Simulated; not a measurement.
# Zn(0001) / 5.25 Å vacuum / Zn(0001) under bias

How does Zn(0001) / 5.25 Å vacuum / Zn(0001) conduct as the bias rises, and where does the voltage fall?

Calculated with an electronic-structure code; plane-wave DFT, PBE, PAW files; density and current solved under bias between two reservoirs (Landauer), atoms on ideal sites; PAW set soft_1, in the first sound run; inputs show where later runs differ.

## Step 1: Set-up

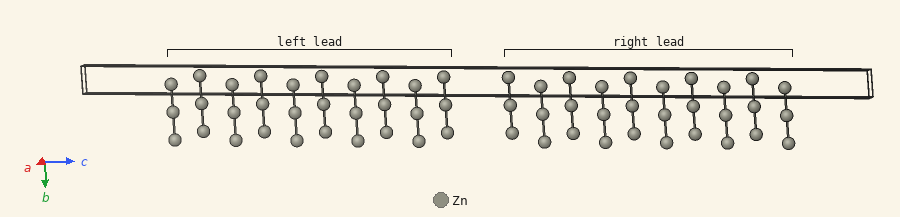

The starting structure, seen from the side, with the c axis across the page (zinc grey). 1×3×1 cells are drawn.

The cell holds 20 atoms: 20 Zn. Cell: a = 2.665 Å, b = 2.665 Å, c = 63.770 Å, α = 90.0°, β = 90.0°, γ = 120.0°. It derives from Zn. Regions: left lead, 10 atoms (10 Zn); right lead, 10 atoms (10 Zn). Vacuum lies along c.

## Step 2: Under bias

The density is solved on a 8×8 mesh with one point along the slab's normal, since vacuum closes the cell; the transmission takes a finer 24×24 mesh, because tunnelling weighs small parts of the zone. The current is taken at 300 K, and the energy step of 0.036 eV resolves that Fermi function; the density is filled with the wider smearing of 0.1 eV, which the coarser mesh needs. The outer part of each lead acts as a reservoir.

input.yaml reads:

```yaml
crystal:
  lattice:
    - [2.6648, 0.0, 0.0]
    - [-1.3324, 2.307784496, 0.0]
    - [0.0, 0.0, 63.7703]
  atoms:
    - { symbol: Zn, position: [0.3333333333, 0.6666666667, 0.1097689677] }
    - { symbol: Zn, position: [0.6666666667, 0.3333333333, 0.1485542643] }
    - { symbol: Zn, position: [0.3333333333, 0.6666666667, 0.1873395609] }
    - { symbol: Zn, position: [0.6666666667, 0.3333333333, 0.2261248575] }
    - { symbol: Zn, position: [0.3333333333, 0.6666666667, 0.2649101541] }
    - { symbol: Zn, position: [0.6666666667, 0.3333333333, 0.3036954507] }
    - { symbol: Zn, position: [0.3333333333, 0.6666666667, 0.3424807473] }
    - { symbol: Zn, position: [0.6666666667, 0.3333333333, 0.3812660439] }
    - { symbol: Zn, position: [0.3333333333, 0.6666666667, 0.4200513405] }
    - { symbol: Zn, position: [0.6666666667, 0.3333333333, 0.4588366371] }
    - { symbol: Zn, position: [0.6666666667, 0.3333333333, 0.5411633629] }
    - { symbol: Zn, position: [0.3333333333, 0.6666666667, 0.5799486595] }
    - { symbol: Zn, position: [0.6666666667, 0.3333333333, 0.6187339561] }
    - { symbol: Zn, position: [0.3333333333, 0.6666666667, 0.6575192527] }
    - { symbol: Zn, position: [0.6666666667, 0.3333333333, 0.6963045493] }
    - { symbol: Zn, position: [0.3333333333, 0.6666666667, 0.7350898459] }
    - { symbol: Zn, position: [0.6666666667, 0.3333333333, 0.7738751425] }
    - { symbol: Zn, position: [0.3333333333, 0.6666666667, 0.8126604391] }
    - { symbol: Zn, position: [0.6666666667, 0.3333333333, 0.8514457357] }
    - { symbol: Zn, position: [0.3333333333, 0.6666666667, 0.8902310323] }
kpoints:
  mp_grid: { grid: [8, 8, 1] }
hamiltonian:
  xc: pbe
  pseudopotentials: { kind: paw, paw: { folder: soft_1 } }
scf:
  occupations: { method: fermi_dirac, width: 0.1 }
  max_iter: 80
output:
  current_voltage:
    leads: [[4, 6], [14, 16]]
    bias: [0.3, 0.6, 1.0, 1.5, 2.0]
    kmesh: [24, 24]
    de: 0.036
    electrode_ends: [9, 10]
  write_potential: true
  write_density: true
  volumetric_format: npy
  elf: true
```

On the command line:

```bash
dft run input.yaml --threads 4 --pin off --max-ram 15360MiB --backend cpu --events-out ev --progress --plain --runs-dir out
```

Numbers of over 12 decimals in the logs are rounded to 6 here.

The program printed:

```text
Engine: dft, aarch64-unknown-linux-gnu
Pseudopotentials: kind: paw
Pseudopotential: Zn, paw, valence charge 12, recommended cutoff 420 eV (normal), soft_1/Zn.paw
Functional definition: PBE
  parameter kappa = 0.804
  parameter beta = 0.066725
  exchange = pbe_x(kappa = kappa, mu = beta*pi^2/3)
  correlation = pbe_c(beta = beta)
Crystal: 20 atoms, lattice volume = 392.174 Å³
Basis set: ecut = 420 eV, 7803 PW (Γ)
Bands: 144, of which v1, the nominal top of the filled ones, is band 120 counted from 1 (119 counted from 0)
Symmetry: 12 space group operations
Space group: P-6m2 (ITA 187), of the structure as read, at distance tolerance 7.3e-5 Å
k-points: 10 of 64 (time reversal used)
Non-local potential: Zn, projectors of the file, l = 0: 2, l = 1: 2, l = 2: 3, l = 3: 1
PAW form: soft (Blöchl's): semilocal exchange-correlation on the pseudo side does not see the compensation charge
PAW one-centre angular grid: Zn, 590 points (default); XC on 64 Gauss nodes
Initial density: superposition of atomic densities (neutral atoms: chi_scale 0, normalization atom)
Initial wavefunctions: pseudopotential atomic-orbital guess
Functional: x = pbe(κ = 0.804, μ = 0.219515), c = pbe(β = 0.066725)
SCF iter   1: F=—  HF=-66381.905837 eV  |F-HF|=—  |Δ(HF+E_count)|=         —  Δρ=4.79e-2  dr2=7.80e0  ethr=3.10e-3  ⟨swp⟩=10.0  Hψ=7613  notcnv=0  defer=50
preconditioner: auto → LDOS  [metal: Δε(μ)=0.211 eV  Ē_g=10.055 eV  σ=0.100 eV  W_gap=0.40  n_scr=50 (ndim 8)  ℏωp=29.0 eV  f_vac=0.205  D(μ)=5.74/eV (n_scr^D=32)  β→1.0]
SCF iter   2: F=—  HF=-66386.808275 eV  |F-HF|=—  |Δ(HF+E_count)|=    4.90e0  Δρ=9.14e-2  dr2=1.61e1  ethr=3.10e-3  ⟨swp⟩=3.0  Hψ=3225  notcnv=0  defer=76  recentre
SCF iter   3: F=—  HF=-66380.050780 eV  |F-HF|=—  |Δ(HF+E_count)|=    6.76e0  Δρ=1.18e-2  dr2=5.31e-1  ethr=3.10e-3  ⟨swp⟩=2.2  Hψ=3025  notcnv=0  defer=79
SCF iter   4: F=—  HF=-66379.880586 eV  |F-HF|=—  |Δ(HF+E_count)|=   1.70e-1  Δρ=2.97e-3  dr2=1.62e-2  ethr=2.21e-4  ⟨swp⟩=2.0  Hψ=2987  notcnv=0  defer=79
SCF iter   5: F=—  HF=-66379.884323 eV  |F-HF|=—  |Δ(HF+E_count)|=   3.74e-3  Δρ=1.48e-3  dr2=5.15e-3  ethr=6.73e-6  ⟨swp⟩=2.2  Hψ=2696  notcnv=0  defer=79
SCF iter   6: F=—  HF=-66379.882591 eV  |F-HF|=—  |Δ(HF+E_count)|=   1.73e-3  Δρ=1.71e-4  dr2=1.06e-4  ethr=2.15e-6  ⟨swp⟩=2.0  Hψ=2482  notcnv=0  defer=79
SCF iter   7: F=—  HF=-66379.882579 eV  |F-HF|=—  |Δ(HF+E_count)|=   1.24e-5  Δρ=4.24e-5  dr2=1.21e-5  ethr=4.41e-8  ⟨swp⟩=3.2  Hψ=3141  notcnv=0  defer=79
SCF iter   8: F=—  HF=-66379.882735 eV  |F-HF|=—  |Δ(HF+E_count)|=   1.56e-4  Δρ=1.51e-5  dr2=7.24e-7  ethr=5.06e-9  ⟨swp⟩=2.0  Hψ=2474  notcnv=0  defer=79
SCF iter   9: F=—  HF=-66379.882735 eV  |F-HF|=—  |Δ(HF+E_count)|=   3.42e-7  Δρ=1.06e-5  dr2=2.49e-7  ethr=4.17e-11  ⟨swp⟩=14.4  Hψ=7233  notcnv=0
SCF iter  10: F=-66379.882735 eV  HF=-66379.882735 eV  |F-HF|=1.50e-8  |Δ(HF+E_count)|=   8.36e-8  Δρ=2.00e-6  dr2=3.06e-8  ethr=4.17e-11  ⟨swp⟩=3.5  Hψ=3857  notcnv=0
SCF 1 converged in 10 iterations: F = -66379.882735 eV  dr2 = 3.06e-8
  greatest PAW one-centre occupation: 0.982 electrons in one spin orbital (limit 2), on the Zn atom at site 10 (counted from 0), in its partial waves of l = 2
bias +0 V, iteration  1: dr2 6.73e-2 eV, mean Fermi level 7.5225 eV
bias +0 V, iteration  2: dr2 1.07e-3 eV, mean Fermi level 7.5168 eV
bias +0 V, iteration  3: dr2 5.81e-4 eV, mean Fermi level 7.5187 eV
bias +0 V, iteration  4: dr2 8.05e-5 eV, mean Fermi level 7.5184 eV
bias +0 V, iteration  5: dr2 5.32e-6 eV, mean Fermi level 7.5181 eV
bias +0 V, iteration  6: dr2 3.33e-7 eV, mean Fermi level 7.5180 eV
bias +0 V, iteration  7: dr2 5.71e-8 eV, mean Fermi level 7.5180 eV
bias +0.3 V, iteration  1: dr2 2.19e1 eV, mean Fermi level 7.5369 eV
bias +0.3 V, iteration  2: dr2 4.00e0 eV, mean Fermi level 7.5194 eV
bias +0.3 V, iteration  3: dr2 1.86e-2 eV, mean Fermi level 7.5185 eV
bias +0.3 V, iteration  4: dr2 1.09e-4 eV, mean Fermi level 7.5181 eV
bias +0.3 V, iteration  5: dr2 1.12e-5 eV, mean Fermi level 7.5179 eV
bias +0.3 V, iteration  6: dr2 1.36e-6 eV, mean Fermi level 7.5180 eV
bias +0.3 V, iteration  7: dr2 6.28e-7 eV, mean Fermi level 7.5180 eV
bias +0.3 V, iteration  8: dr2 2.07e-8 eV, mean Fermi level 7.5180 eV
bias +0.6 V, iteration  1: dr2 9.15e-5 eV, mean Fermi level 7.5182 eV
bias +0.6 V, iteration  2: dr2 1.18e-5 eV, mean Fermi level 7.5185 eV
bias +0.6 V, iteration  3: dr2 2.51e-7 eV, mean Fermi level 7.5187 eV
bias +0.6 V, iteration  4: dr2 1.52e-7 eV, mean Fermi level 7.5187 eV
bias +0.6 V, iteration  5: dr2 8.44e-9 eV, mean Fermi level 7.5187 eV
bias +1 V, iteration  1: dr2 1.52e-4 eV, mean Fermi level 7.5197 eV
bias +1 V, iteration  2: dr2 4.50e-5 eV, mean Fermi level 7.5198 eV
bias +1 V, iteration  3: dr2 5.46e-6 eV, mean Fermi level 7.5197 eV
bias +1 V, iteration  4: dr2 2.36e-7 eV, mean Fermi level 7.5198 eV
bias +1 V, iteration  5: dr2 7.85e-8 eV, mean Fermi level 7.5197 eV
bias +1.5 V, iteration  1: dr2 1.93e-4 eV, mean Fermi level 7.5210 eV
bias +1.5 V, iteration  2: dr2 1.94e-5 eV, mean Fermi level 7.5203 eV
bias +1.5 V, iteration  3: dr2 8.57e-7 eV, mean Fermi level 7.5201 eV
bias +1.5 V, iteration  4: dr2 2.31e-7 eV, mean Fermi level 7.5200 eV
bias +1.5 V, iteration  5: dr2 4.11e-8 eV, mean Fermi level 7.5200 eV
bias +2 V, iteration  1: dr2 4.88e-4 eV, mean Fermi level 7.5204 eV
bias +2 V, iteration  2: dr2 6.51e-5 eV, mean Fermi level 7.5198 eV
bias +2 V, iteration  3: dr2 9.09e-7 eV, mean Fermi level 7.5195 eV
bias +2 V, iteration  4: dr2 1.22e-7 eV, mean Fermi level 7.5194 eV
bias +2 V, iteration  5: dr2 7.46e-8 eV, mean Fermi level 7.5194 eV
transmission: 254 of 2440 steps passed
transmission: 494 of 2440 steps passed
[...]
transmission: 2440 of 2440 steps passed
WARN: The output density's exchange-correlation potential varies sharply where the density is thin. Do not read a vacuum level from v_tot or v_xc, or from such a field of the output density. On a cell that repeats whose density bears no net charge and no dipole along the vacuum's axis use v_es (v_loc + v_h of the components); under efield.dipole_correction with no amplitude use v_es + v_field, which holds any externa [...]
SCF converged after 10 iterations
Free energy (F): -66379.882735 eV
Harris-Foulkes:  -66379.882735 eV  (|F-HF|=1.50e-8)
Internal energy: -66379.673709 eV  (E = F + TS)
E sigma→0 (E₀):  -66379.778222 eV
Entropy (-TS):   -0.209026 eV (-10.451 meV/atom)
Fermi energy:    7.524580 eV
--- Per-component energies (eV) ---
  E_band       = 171.189707
  E_kinetic    = 2940.181153
  E_local      = -278763.201151  (includes V_loc(G=0)·N_el)
  E_nonlocal   = 16340.028262
  E_hartree    = 134507.582460
  E_xc         = -1569.542304
  E_vxc        = -1021.825365  (∫ρ·V_xc dr)
  E_paw        = -37916.806950  (= ΣΔE_a)
  E_vpaw       = -8339.192664  (= ΣTr[D̂ρ^β])
  E_aug_tail   = -0.005349  (compensation charges beyond the density's cutoff)
  E_ewald      = 98082.090171
  E_smearing   = -0.209026  (= −TS)
  E_closure    = 0.000000  (closes the sum)
  Σ components = -66379.882735   (vs F -66379.882735, Δ=0.00e0)
--- Band table (eV; the first three rows and the last of 10) ---
  k-point 0: bands = [... 116 lower, 2.5987, 2.6259, 3.7295, 3.7871, 4.5371, 4.6106, 5.9778, 6.0637, ... 20 higher]
  k-point 1: bands = [... 116 lower, 3.0517, 3.0788, 4.1131, 4.1579, 5.1602, 5.2251, 6.4415, 6.5345, ... 20 higher]
  k-point 2: bands = [... 116 lower, 4.2560, 4.2806, 5.2192, 5.2465, 6.8136, 6.8681, 7.8452, 7.9495, ... 20 higher]
  k-point 9: bands = [... 116 lower, 7.7884, 7.7942, 7.7943, 7.8029, 8.9273, 8.9341, 8.9510, 8.9584, ... 20 higher]
--- Current–voltage curve ---
  leads      : [4, 6] from 7.00 to 29.26 and [14, 16] from 34.51 to 56.77 Å, reservoirs outside 21.17 and 42.60
  electrodes : end at 29.26 and 34.51 Å
  density    : 178 bands, filled at a thermal energy of 1.000e-1 eV; current at 300 K
  bias (V)   current (A)   every other point   every other energy   edges, levels   drop (V)   electrons moved   misfit (meV)   iterations
        +0      0.0000e0            0.0000e0             0.0000e0        0.0000e0     +0.000            0.00e0           57.2   7
      +0.3     5.5032e-7           5.4033e-7            5.5034e-7      5.6535e-14     +0.295           3.83e-3           57.2   8
      +0.6     1.0588e-6           1.0271e-6            1.0588e-6      1.4527e-11     +0.591           7.70e-3           57.0   5
        +1     1.6896e-6           1.6631e-6            1.6896e-6      8.2612e-12     +0.986           1.28e-2           56.7   5
      +1.5     2.4901e-6           2.4833e-6            2.4901e-6      2.3876e-11     +1.478           1.92e-2           56.1   5
        +2     3.4036e-6           3.3802e-6            3.4036e-6      8.9219e-11     +1.972           2.57e-2           58.9   5
  At 0 V the conductance is 1.8907e-6 S, 3.0745e13 S/m².
```

Wall time 11 min (4 threads of Arm Neoverse V1, shared host); peak memory 2 GiB.

In the SCF lines HF is the Harris–Foulkes energy and dr2 the Hartree energy of the density residual, in eV; the loop may stop once dr2 is under the threshold and the program's other checks hold. Hψ counts applications of the Hamiltonian.

Numbers from this step:

- free energy: -66379.8827 eV
- energy at zero smearing: -66379.7782 eV
- Fermi energy: 7.525 eV
- conductance at 0 V: 3.07e13 S/m²
- conductance at 0 V per cell: 0.02440 G₀
- current at 0.3 V: 5.50e-7 A
- voltage drop at 0.3 V: 0.2954 V
- current at 0.6 V: 1.06e-6 A
- voltage drop at 0.6 V: 0.5914 V
- current at 1 V: 1.69e-6 A
- voltage drop at 1 V: 0.9863 V
- current at 1.5 V: 2.49e-6 A
- voltage drop at 1.5 V: 1.478 V
- current at 2 V: 3.40e-6 A
- voltage drop at 2 V: 1.972 V
- cell area: 6.150 Å²

Cell area 6.150 Å². Current through one cell, I against bias:

```csv
bias (V),"current through one cell, I (μA)"
0.000,0
0.300,0.550
0.600,1.06
1.000,1.69
1.500,2.49
2.000,3.40
```

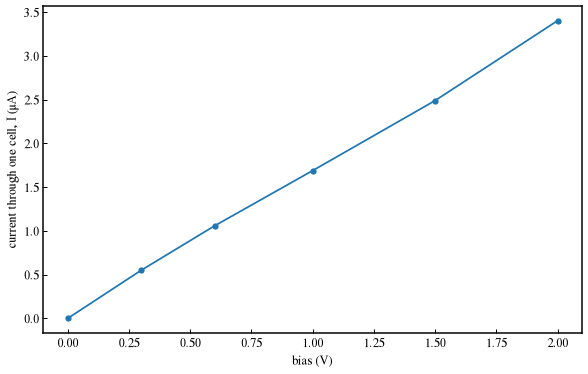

Current through one cell, I, plotted against bias.

Curves for up to five of the biases; the window between the two Fermi levels is ±V/2. Table of transmission per spin, zone mean by energy, zero at the mean Fermi level; read off at these points:

```csv
energy (eV),0 V,0.3 V,0.6 V,1.5 V,2 V
-1.0,-,-,-,0.00956,0.00966
-0.5,-,-,0.0163,0.0138,0.0139
0.0,0.0244,0.0235,0.0223,0.0205,0.0196
0.5,-,-,0.0319,0.0302,0.0295
1.0,-,-,-,0.0422,0.0415
```

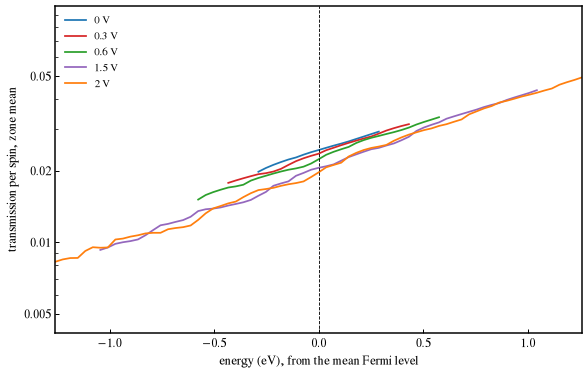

Transmission per spin, zone mean against energy.

Table of open channels of the leads at 0 V, zone mean by energy, zero at the Fermi level:

```csv
energy (eV),channels left,channels right
-0.288,0.773,0.773
-0.252,0.710,0.710
-0.216,0.710,0.710
-0.180,0.710,0.710
-0.144,0.710,0.710
-0.108,0.710,0.710
-0.072,0.700,0.700
-0.036,0.679,0.679
0.000,0.658,0.658
0.036,0.637,0.637
0.072,0.637,0.637
0.108,0.627,0.627
0.144,0.644,0.644
0.180,0.623,0.623
0.216,0.602,0.602
0.252,0.608,0.608
0.288,0.616,0.616
```

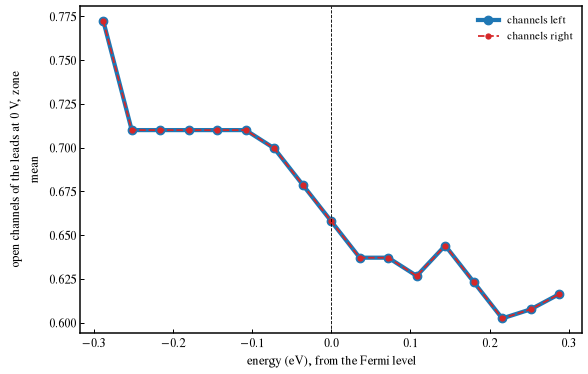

Open channels of the leads at 0 V, zone mean, plotted against energy.

The Hartree potential energy less that at 0 V, planar mean by z:

```csv
z (Å),0.3 V (eV),0.6 V (eV),1 V (eV),1.5 V (eV),2 V (eV)
0,-0.00288,-0.00868,-0.0143,-0.0174,-0.0200
5,0.136,0.270,0.448,0.674,0.899
10,0.151,0.302,0.501,0.752,1.00
15,0.150,0.300,0.500,0.748,0.997
20,0.148,0.296,0.494,0.740,0.986
25,0.147,0.295,0.493,0.736,0.982
30,0.144,0.289,0.482,0.723,0.964
35,-0.145,-0.289,-0.481,-0.722,-0.964
40,-0.149,-0.297,-0.495,-0.743,-0.993
45,-0.145,-0.290,-0.484,-0.726,-0.970
50,-0.149,-0.298,-0.497,-0.747,-0.998
55,-0.150,-0.299,-0.495,-0.742,-0.989
60,-0.107,-0.219,-0.368,-0.551,-0.728
```

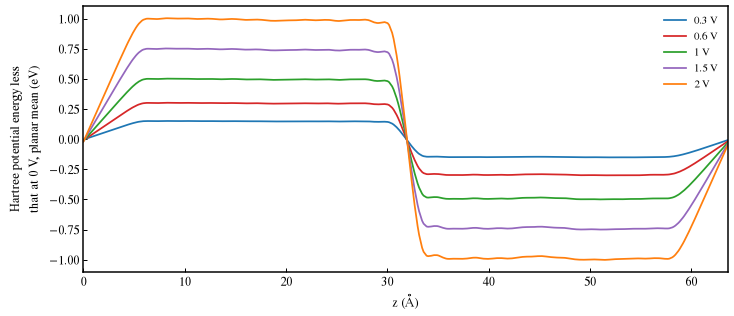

Hartree potential energy less that at 0 V, planar mean, plotted against z.

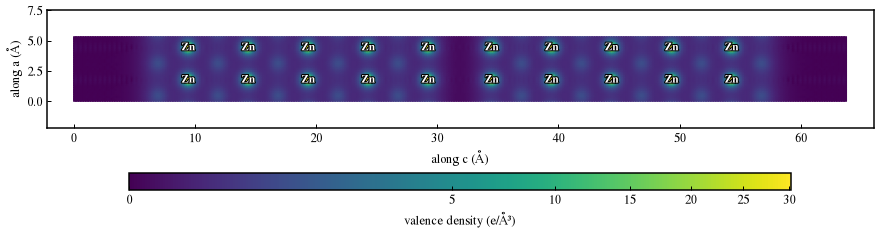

Valence density in the ca plane at fractional y = 0.333, with atoms of Zn within 0.2 Å of it. It is the smooth field of the valence electrons, not physical close to the nuclei. The colour scale is stretched toward low values.

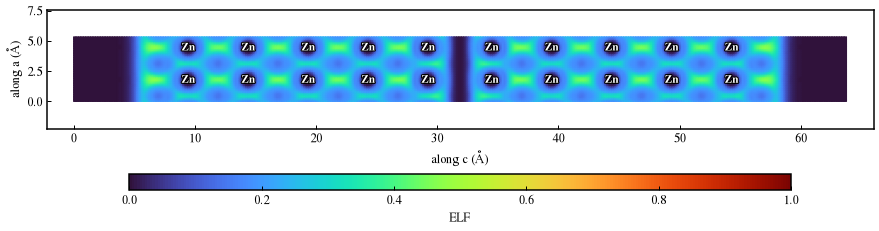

ELF in the ca plane at fractional y = 0.333, with atoms of Zn within 0.2 Å of it. It is the smooth field of the valence electrons, not physical close to the nuclei.

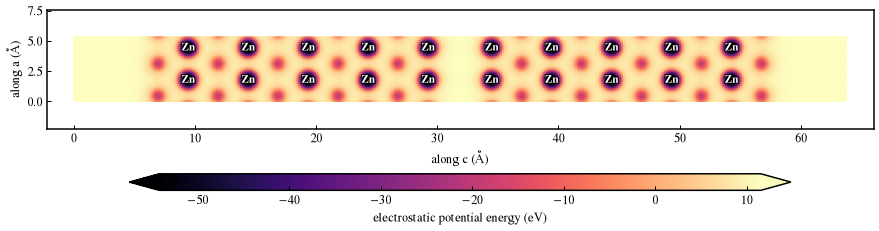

Electrostatic potential energy in the ca plane at fractional y = 0.333, with atoms of Zn within 0.2 Å of it. With pseudopotentials it is smooth inside the atoms' cores, unlike the true potential.

The biased cycles converged, and the potential of a lead differs from one period to the next by at most 59 meV, more than the few hundredths of an eV wanted.

By hand: at 2 V the transmission averages 0.0219 per spin between −V/2 and V/2, so I ≈ G0 T V = 7.748×10⁻⁵ S × 0.0219 × 2 V = 3.4e-6 A, against 3.4e-6 A from the program's sum.

## Step 3: Slope of the curve

This step: plane-wave DFT, PBE, PAW files; density and current solved under bias between two reservoirs (Landauer), differences of the sweep; PAW set soft_1.

The dI/dV by differences by bias:

```csv
bias (V),dI/dV by differences (G0 a cell)
0.150,0.0237
0.450,0.0219
0.800,0.0204
1.250,0.0207
1.750,0.0236
```

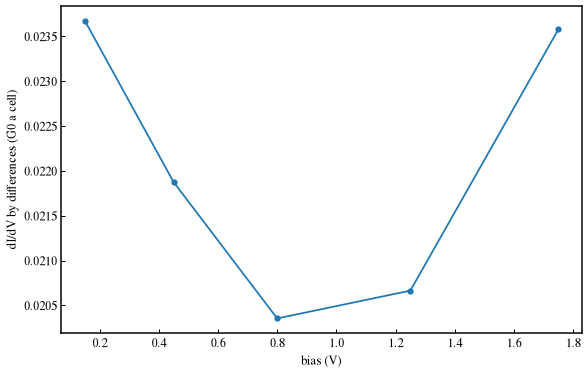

dI/dV by differences, plotted against bias.

(Continued in part 2 of 2.)

[Logs are printed without paths, hosts, clocks, repeated set-up lines and the standing remarks that a program may print on its own settings, such as how far it seeks lower states.]

[Hosts, paths, dates, database ids (printed as entryN), source tags and the programs' standing remarks are cut or masked in the printed files.]
